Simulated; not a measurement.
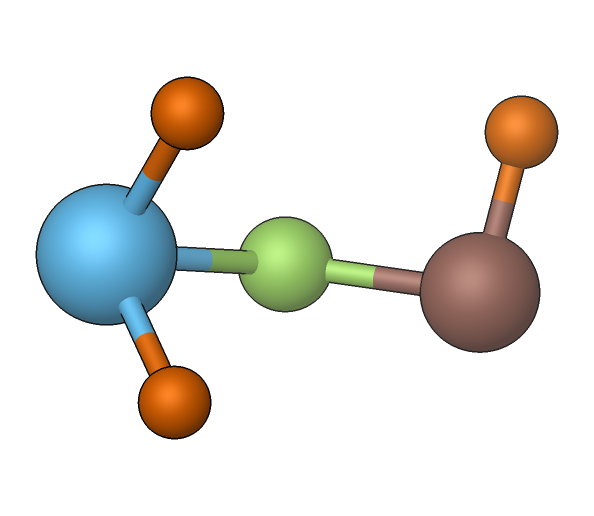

Simulated data, not a measurement (program: the program).

Ball-and-stick drawing of a structure. Every bond is drawn as one stick, whatever its order. Colours: sulfur brown, oxygen green, tellurium blue, hydrogen orange.

State: charge +1, singlet.

Description:

Formula H₃OSTe⁺. The point group is C1. Coordination: 1 S bent; 1 O bent; 1 Te trigonal pyramidal.

Time and hardware: the PBE0-D4/def2-TZVP run behind this (6 atoms in its input) took 24 s (wall time) on 2 threads of Arm Neoverse V2. The host was shared, and the program was a development build.
